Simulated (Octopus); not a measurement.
**RbI (SMILES [Rb][I]): a chain of runs**

We compute energy and gradient (PZ81 LDA), then the response to a field (PZ81 LDA) of RbI. 

The calculation is run with Octopus 16.4.

8 further runs of the same task are left out: 8 set aside as unsound or not needed.

### 1 Starting point

RbI has 2 atoms, charge 0, and is taken as a singlet. As SMILES, `[Rb][I]`. The bond length is the measured one.

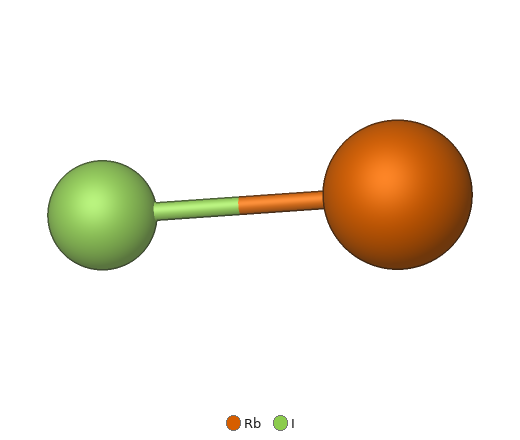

Viewed from a chosen angle; rubidium orange, iodine green.

### 2 Energy and gradient at PZ81 LDA (scalar, in the pseudopotentials, pseudodojo_pbesol potentials, box margin 5 angstrom, extra states 0, grid spacing 0.19 angstrom, mix field default) (run 1)

The run is started by

```
$ OMP_NUM_THREADS=1 octopus > gs.log
```

The program printed:

```text
Version                : 16.4
************************** Calculation Mode **************************
Input: [CalculationMode = gs]
Input: [SpinComponents = unpolarized]
******************************* Space ********************************
Octopus will run in 3 dimension(s).
Octopus will treat the system as periodic in 0 dimension(s).
Input: [AllElectronType = no]
Input: [PseudopotentialSet = pseudodojo_pbesol]
Reading Coordinates from Coordinates block
****************************** Species *******************************
  Species 'Rb'
    type             : pseudopotential
    file format      : UPF2
    valence charge   : 9.0
    atomic number    :  37
    form on file     : kleinman-bylander
    lmax             : 2
    llocal           : -1
    projectors per l : 2
    total projectors : 6
    application form : kleinman-bylander
    orbitals         :  5
    bound orbitals   :  5
  Species 'I'
    type             : pseudopotential
    file format      : UPF2
    valence charge   : 7.0
    atomic number    :  53
    form on file     : kleinman-bylander
    lmax             : 2
    llocal           : -1
    projectors per l : 2
    total projectors : 6
    application form : kleinman-bylander
    orbitals         :  4
    bound orbitals   :  4
***************************** Symmetries *****************************
Symmetry elements : (Cinf) (sigma)
Symmetry group    : Cinfv
Input: [CurvMethod = curv_affine]
Input: [DerivativesStencil = stencil_star]
Input: [SmearingFunction = semiconducting]
Input: [SymmetrizeDensity = no]
******************************* States *******************************
Total electronic charge  =       16.000
Number of states         =        8
States block-size        =        4
************************** Parallelization ***************************
Info: Octopus will run in *serial*
******************************** Grid ********************************
Simulation Box:
  Type = minimum
  Radius  [A] =   5.000
Main mesh:
  Spacing [A] = ( 0.190, 0.190, 0.190)    volume/point [A^3] =      0.00686
  # inner mesh =     111537
  # total mesh =     155821
  Grid Cutoff [eV] =  1041.634699    Grid Cutoff [Ry] =    76.558745
Input: [StatesPack = yes]
** Warning:
**   The XCFunctional that you selected does not match the one used
**   to generate the pseudopotentials.
Input: [StatesOrthogonalization = cholesky_serial]
**************************** Theory Level ****************************
Input: [TheoryLevel = kohn_sham]
Exchange-correlation:
  Exchange
    Slater exchange (LDA)
  Correlation
    Perdew & Zunger (Modified) (LDA)
****************************** Hartree *******************************
Input: [DressedOrbitals = no]
The chosen Poisson solver is 'interpolating scaling functions'
Input: [FilterPotentials = filter_TS]
Info: Pseudopotential for Rb
  Radii for localized parts:
    local part     =  1.3 A
    non-local part =  1.4 A
    orbitals       =  8.3 A
Info: Pseudopotential for I
  Radii for localized parts:
    local part     =  2.0 A
    non-local part =  1.8 A
    orbitals       =  4.8 A
Input: [RelativisticCorrection = non_relativistic]
Input: [DFTULevel = dft_u_none]
Input: [MagneticConstrain = 0]
****************** Approximate memory requirements *******************
Mesh
  global  :       1.2 MiB
  local   :       4.8 MiB
  total   :       5.9 MiB
States
  real    :       9.5 MiB (par_kpoints + par_states + par_domains)
  complex :      19.0 MiB (par_kpoints + par_states + par_domains)
Info: Generating external potential
      done.
Input: [InteractionTiming = timing_exact]
Info: Octopus initialization completed.
Info: Starting calculation mode.
Info: Allocating ground state wave-functions
      Block       1 contains       4 states:       1 -       4
      Block       2 contains       4 states:       5 -       8
Info: Ground-state allocation done.
Info: Could not find 'restart/gs' directory for restart.
Info: No restart information will be read.
** Warning:
**   Unable to read wavefunctions.
**   Starting from scratch!
**************************** Eigensolver *****************************
Input: [Eigensolver = cg]
Input: [Preconditioner = pre_filter]
Input: [PreconditionerFilterFactor = 0.5000]
Input: [SubspaceDiagonalization = standard]
Input: [MixField = potential] (what to mix during SCF cycles)
Input: [MixingScheme = broyden]
Info: Mixing uses    4 steps and restarts after   20 steps.
Input: [LCAOStart = lcao_states]
Input: [LCAOScaleFactor = 1.000]
Input: [LCAOMaximumOrbitalRadius = 10.58 A]
Info: Double-precision storage for     1 extra orbitals will be allocated.
Info: Unnormalized total charge =     15.973320
Info: Renormalized total charge =     16.000000
Info: Setting up Hamiltonian.
Info: Performing initial LCAO calculation with      9 orbitals.
Info: Getting Hamiltonian matrix elements.
Eigenvalues [eV]
 #st  Spin   Eigenvalue      Occupation
   1   --   -31.691143       2.000000
   2   --   -17.769089       2.000000
   3   --   -15.833952       2.000000
   4   --   -15.825619       2.000000
   5   --   -15.825619       2.000000
   6   --    -7.438494       2.000000
   7   --    -7.305838       2.000000
   8   --    -7.305838       2.000000
Info: Ground-state restart information will be written to 'restart/gs'.
Info: SCF using real wavefunctions.
Info: Starting SCF iteration.
*********************** SCF CYCLE ITER #    1 ************************
 etot  = -1.11771959E+03 abs_ev   =  3.81E-01 rel_ev   =  1.60E-03
 ediff =        4.11E+01 abs_dens =  1.61E+00 rel_dens =  1.01E-01
Converged eigenvectors: 0
#  State  Eigenvalue [eV]  Occupation    Error
      1      -31.694303    2.000000   ( 5.1E-03)
      2      -17.784964    2.000000   ( 1.0E-02)
      3      -15.847764    2.000000   ( 8.6E-03)
      4      -15.832536    2.000000   ( 7.8E-03)
      5      -15.832536    2.000000   ( 7.8E-03)
      6       -7.517081    2.000000   ( 2.0E-02)
      7       -7.338448    2.000000   ( 1.4E-02)
      8       -7.338448    2.000000   ( 1.4E-02)
                                                                     ^
*********************** SCF CYCLE ITER #    2 ************************
 etot  = -1.10358209E+03 abs_ev   =  8.75E+00 rel_ev   =  3.81E-02
 ediff =        5.20E-01 abs_dens =  4.62E-01 rel_dens =  2.89E-02
Converged eigenvectors: 0
#  State  Eigenvalue [eV]  Occupation    Error
      1      -32.127378    2.000000   ( 3.2E-03)
      2      -16.626601    2.000000   ( 2.4E-02)
      3      -16.254059    2.000000   ( 2.3E-03)
      4      -16.254059    2.000000   ( 2.3E-03)
      5      -15.618420    2.000000   ( 1.7E-02)
      6       -6.128687    2.000000   ( 9.8E-03)
      7       -5.901327    2.000000   ( 8.3E-03)
      8       -5.901327    2.000000   ( 8.3E-03)
                                                                     ^
[eigenvalue tables of the cycles between left out]
*********************** SCF CYCLE ITER #    3 ************************
 etot  = -1.08825721E+03 abs_ev   =  9.05E+00 rel_ev   =  4.10E-02
 ediff =        5.63E-01 abs_dens =  4.54E-01 rel_dens =  2.84E-02
*********************** SCF CYCLE ITER #    4 ************************
 etot  = -1.08936985E+03 abs_ev   =  3.73E-01 rel_ev   =  1.69E-03
 ediff =        4.09E-02 abs_dens =  1.16E-01 rel_dens =  7.25E-03
*********************** SCF CYCLE ITER #    5 ************************
 etot  = -1.08931598E+03 abs_ev   =  2.25E-01 rel_ev   =  1.02E-03
 ediff =        1.98E-03 abs_dens =  3.24E-02 rel_dens =  2.03E-03
*********************** SCF CYCLE ITER #    6 ************************
 etot  = -1.08855817E+03 abs_ev   =  4.57E-01 rel_ev   =  2.07E-03
 ediff =        2.78E-02 abs_dens =  2.14E-02 rel_dens =  1.34E-03
*********************** SCF CYCLE ITER #    7 ************************
 etot  = -1.08884281E+03 abs_ev   =  1.56E-01 rel_ev   =  7.06E-04
 ediff =        1.05E-02 abs_dens =  1.21E-02 rel_dens =  7.59E-04
*********************** SCF CYCLE ITER #    8 ************************
 etot  = -1.08889283E+03 abs_ev   =  1.28E-02 rel_ev   =  5.80E-05
 ediff =        1.84E-03 abs_dens =  4.03E-03 rel_dens =  2.52E-04
*********************** SCF CYCLE ITER #    9 ************************
 etot  = -1.08886103E+03 abs_ev   =  1.68E-02 rel_ev   =  7.63E-05
 ediff =        1.17E-03 abs_dens =  1.48E-03 rel_dens =  9.28E-05
*********************** SCF CYCLE ITER #   10 ************************
 etot  = -1.08886033E+03 abs_ev   =  3.41E-03 rel_ev   =  1.55E-05
 ediff =        2.55E-05 abs_dens =  1.42E-03 rel_dens =  8.85E-05
*********************** SCF CYCLE ITER #   11 ************************
 etot  = -1.08886708E+03 abs_ev   =  3.50E-03 rel_ev   =  1.59E-05
 ediff =        2.48E-04 abs_dens =  4.45E-04 rel_dens =  2.78E-05
*********************** SCF CYCLE ITER #   12 ************************
 etot  = -1.08887263E+03 abs_ev   =  2.22E-03 rel_ev   =  1.01E-05
 ediff =        2.04E-04 abs_dens =  4.36E-04 rel_dens =  2.72E-05
*********************** SCF CYCLE ITER #   13 ************************
 etot  = -1.08887181E+03 abs_ev   =  5.85E-04 rel_ev   =  2.65E-06
 ediff =        3.01E-05 abs_dens =  5.78E-05 rel_dens =  3.61E-06
*********************** SCF CYCLE ITER #   14 ************************
 etot  = -1.08887185E+03 abs_ev   =  8.80E-05 rel_ev   =  3.99E-07
 ediff =        1.52E-06 abs_dens =  2.84E-05 rel_dens =  1.77E-06
*********************** SCF CYCLE ITER #   15 ************************
 etot  = -1.08887197E+03 abs_ev   =  6.55E-06 rel_ev   =  2.97E-08
 ediff =        4.36E-06 abs_dens =  1.30E-05 rel_dens =  8.11E-07
*********************** SCF CYCLE ITER #   16 ************************
 etot  = -1.08887179E+03 abs_ev   =  1.18E-04 rel_ev   =  5.33E-07
 ediff =        6.68E-06 abs_dens =  1.07E-05 rel_dens =  6.67E-07
*********************** SCF CYCLE ITER #   17 ************************
 etot  = -1.08887178E+03 abs_ev   =  8.33E-06 rel_ev   =  3.78E-08
 ediff =        3.63E-07 abs_dens =  3.07E-06 rel_dens =  1.92E-07
*********************** SCF CYCLE ITER #   18 ************************
 etot  = -1.08887183E+03 abs_ev   =  2.69E-05 rel_ev   =  1.22E-07
 ediff =        1.64E-06 abs_dens =  2.67E-06 rel_dens =  1.67E-07
*********************** SCF CYCLE ITER #   19 ************************
 etot  = -1.08887184E+03 abs_ev   =  1.30E-05 rel_ev   =  5.88E-08
 ediff =        6.23E-07 abs_dens =  6.73E-07 rel_dens =  4.21E-08
Converged eigenvectors: 0
#  State  Eigenvalue [eV]  Occupation    Error
      1      -32.296196    2.000000   ( 7.4E-08)
      2      -16.450188    2.000000   ( 5.2E-08)
      3      -16.450188    2.000000   ( 5.2E-08)
      4      -16.448067    2.000000   ( 1.4E-08)
      5      -14.461321    2.000000   ( 7.2E-08)
      6       -4.893655    2.000000   ( 2.5E-08)
      7       -4.606593    2.000000   ( 1.4E-08)
      8       -4.606593    2.000000   ( 1.4E-08)
                                                                     ^
*********************** SCF CYCLE ITER #   20 ************************
 etot  = -1.08887184E+03 abs_ev   =  3.82E-06 rel_ev   =  1.73E-08
 ediff =        2.35E-07 abs_dens =  7.74E-07 rel_dens =  4.84E-08
Converged eigenvectors: 0
#  State  Eigenvalue [eV]  Occupation    Error
      1      -32.296197    2.000000   ( 2.3E-08)
      2      -16.450190    2.000000   ( 3.3E-08)
      3      -16.450190    2.000000   ( 3.3E-08)
      4      -16.448068    2.000000   ( 2.2E-08)
      5      -14.461318    2.000000   ( 5.8E-08)
      6       -4.893653    2.000000   ( 2.3E-08)
      7       -4.606591    2.000000   ( 1.7E-08)
      8       -4.606591    2.000000   ( 1.7E-08)
                                                                     ^
Info: SCF converged in   20 iterations
** Warning:
**   Some of the states are not fully converged!
Info: Number of matrix-vector products:       1730
Octopus emitted 3 warnings.
```

Wall time 12 s (1 thread of Arm Neoverse V2, shared host); peak memory 0.1 GiB.

(Part 1 of 2 ends here.)
